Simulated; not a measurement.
## AlCu5: single-point calculation

- system: AlCu5 (6 atoms in the cell)
- method: DFT, PBE, paw_fr, spin-orbit coupling

The structure was made by a generator, so it may or may not be a known phase. The run did not end well.

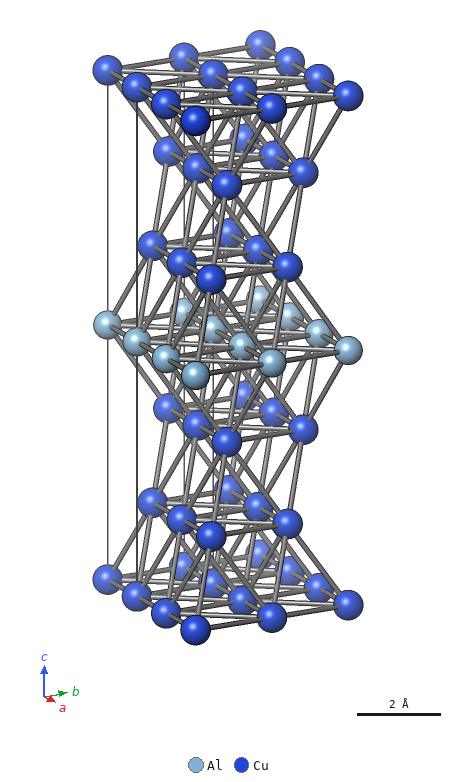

The structure as given in the input (ball-and-stick view of the cell of the calculation, repeated 3 × 2 × 1, seen slightly off an axis). An atom can appear more than once, as a periodic image.

## Input file
```yaml
crystal:
  lattice:
    - [2.638470347, 0.0, 0.0]
    - [-1.3192351735, 2.2849823476, 0.0]
    - [0.0, 0.0, 12.4834162039]
  atoms:
    - { symbol: Al, position: [0.0, 0.0, 0.5] }
    - { symbol: Cu, position: [0.3333333333, 0.6666666667, 0.8353464776] }
    - { symbol: Cu, position: [0.6666666667, 0.3333333333, 0.6692305011] }
    - { symbol: Cu, position: [0.3333333333, 0.6666666667, 0.3307694989] }
    - { symbol: Cu, position: [0.6666666667, 0.3333333333, 0.1646535224] }
    - { symbol: Cu, position: [0.0, 0.0, 0.0] }
basis:
  ecutwfc: 420
kpoints:
  mp_grid: { grid: [18, 18, 4] }
hamiltonian:
  xc: pbe
  pseudopotentials: { kind: paw_fr }
scf:
  occupations: { method: tetrahedron_uncorrected }
  initial_density: { chi_scale: 0.3 }
output:
  forces: true
  eigenvalues: true
  stress: true
magnetization:
  noncollinear: true
  spin_orbit: true
```

Launch command:
```bash
dft run input.yaml --threads 1 --pin off --max-ram 2560MiB --backend cpu --events-out ev --progress --plain --runs-dir out
```

## Log
```
Engine: dft, x86_64-unknown-linux-gnu
Pseudopotentials: kind: paw_fr
Pseudopotential: Al, paw_fr, valence charge 3, recommended cutoff 420 eV (normal), Al.paw#standard-fr
Pseudopotential: Cu, paw_fr, valence charge 19, recommended cutoff 420 eV (normal), Cu.paw#standard-fr
Functional definition: PBE
  parameter kappa = 0.804
  parameter beta = 0.06672455060314922
  exchange = pbe_x(kappa = kappa, mu = beta*pi^2/3)
  correlation = pbe_c(beta = beta)
non-collinear run that drives no moment, with spin-orbit: no starting moment large enough to seed its density (crystal.atoms[].spin), no starting occupations that ask for one, no magnetisation constraint and no magnetic field, so the semilocal B_xc is pinned to zero
Crystal: 6 atoms, lattice volume = 75.261 Å³
Basis set: ecut = 420 eV, 1499 PW (Γ), exchange–correlation on 36×36×180 points (8 copies of the dense FFT grid, shifted against one another)
Bands: 118, of which v1, the nominal top of the filled ones, is band 98 counted from 1 (97 counted from 0)
Symmetry: 12 space group operations + 12 with time reversal
Magnetic group: BNS 164.86 (UNI 1316), of the structure as read, at distance tolerance 4.2e-5 Å
k-points: 138 of 1296
Projection manifold: j_resolved (fully-relativistic pseudo-atomic orbitals)
Non-local potential: Al, projectors of the file, l = 0: 2, l = 1: 4, l = 2: 2
Non-local potential: Cu, projectors of the file, l = 0: 3, l = 1: 4, l = 2: 6, l = 3: 2
PAW form: soft (Blöchl's): semilocal exchange-correlation on the pseudo side does not see the compensation charge
PAW one-centre angular grid: Al, 110 points (default); XC on 64 Gauss nodes
PAW one-centre angular grid: Cu, 590 points (default); XC on 64 Gauss nodes
Initial density: superposition of atomic densities (chi_scale 0.3, normalization cell, long waves kept whole (reshape's long-wave potential 2.12 eV rms))
Initial wavefunctions: pseudopotential atomic-orbital guess
Functional: x = pbe(κ = 0.804, μ = 0.2195149727645171), c = pbe(β = 0.06672455060314922)
SCF iter   1: F=—  HF=-33690.725383 eV  |F-HF|=—  |Δ(HF+E_count)|=         —  Δρ=6.36e-1  dr2=1.03e3  dr2_m=0.00e0 (ungated)  ethr=3.10e-3  |M|=0.00e0 ∫|m|=0.00e0 μB  |m|>n=0.0e0 m-floor=0.0e0 τ_xc=0.0e0  β_m=0.30  ⟨swp⟩=6.4  Hψ=40319  notcnv=0  defer=808
preconditioner: auto → Kerker (q_TF=auto, 2.851 Å⁻¹)  [metal: no gap  n_scr=28 (ndim 8)  ℏωp=32.6 eV  f_vac=0.000]
spin=Noncollinear: Kerker preconditioning applied to the charge; magnetization (m_x, m_y, m_z) channels mix plain (no charge-response kernel on spin).
SCF iter   2: F=—  HF=-33684.216733 eV  |F-HF|=—  |Δ(HF+E_count)|=    6.51e0  Δρ=3.23e-1  dr2=7.63e1  dr2_m=0.00e0 (ungated)  ethr=3.10e-3  |M|=0.00e0 ∫|m|=0.00e0 μB  |m|>n=0.0e0 m-floor=0.0e0 τ_xc=0.0e0  β_m=0.26  ⟨swp⟩=4.0  Hψ=24718  notcnv=0  defer=1782
SCF iter   3: F=—  HF=-33669.811252 eV  |F-HF|=—  |Δ(HF+E_count)|=    1.44e1  Δρ=1.28e-1  dr2=6.46e1  dr2_m=0.00e0 (ungated)  ethr=3.10e-3  |M|=0.00e0 ∫|m|=0.00e0 μB  |m|>n=0.0e0 m-floor=0.0e0 τ_xc=0.0e0  β_m=0.33  ⟨swp⟩=3.2  Hψ=20150  notcnv=0  defer=1720
SCF iter   4: F=—  HF=-33669.530274 eV  |F-HF|=—  |Δ(HF+E_count)|=   2.81e-1  Δρ=2.13e-1  dr2=8.18e1  dr2_m=0.00e0 (ungated)  ethr=3.10e-3  |M|=0.00e0 ∫|m|=0.00e0 μB  |m|>n=0.0e0 m-floor=0.0e0 τ_xc=0.0e0  β_m=0.25  ⟨swp⟩=3.1  Hψ=17161  notcnv=0  defer=1742
SCF iter   5: F=—  HF=-33666.680992 eV  |F-HF|=—  |Δ(HF+E_count)|=    2.85e0  Δρ=7.95e-2  dr2=3.03e1  dr2_m=0.00e0 (ungated)  ethr=3.10e-3  |M|=0.00e0 ∫|m|=0.00e0 μB  |m|>n=0.0e0 m-floor=0.0e0 τ_xc=0.0e0  β_m=0.30  ⟨swp⟩=2.2  Hψ=13470  notcnv=0  defer=1828
```

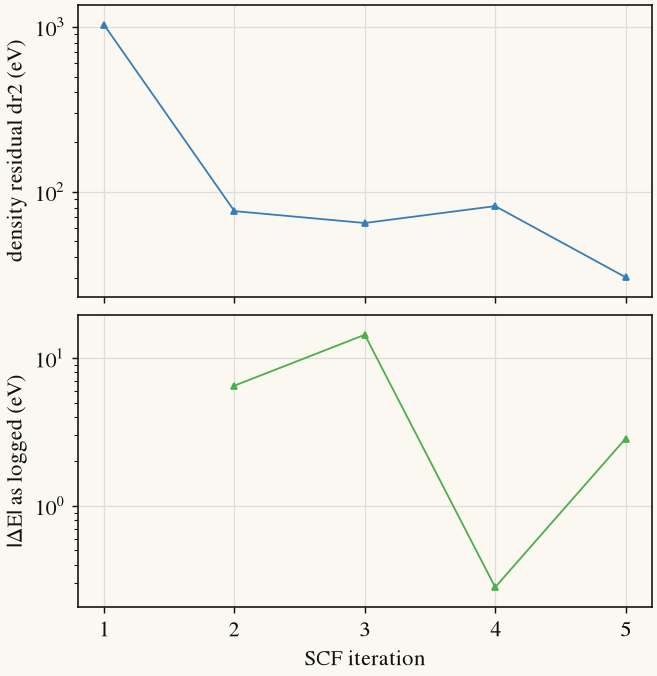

Convergence of the self-consistent field: density residual dr2 and size of the energy change against the SCF iteration. The run ended after 5 iterations.

## Outcome

| quantity | value |
| --- | --- |
| outcome | stopped at the time limit |
| space group (tolerance 0.01 Å) | P-3m1 (164) |
| hardware | 1 thread of Intel Xeon @ 2.50GHz (Skylake/Cascade Lake), 189 GiB of memory available, shared host |
| wall time | 4.4 min |
| peak memory | 1.7 GiB |

## What went wrong

The run was cut off by its time limit, so the output is incomplete.
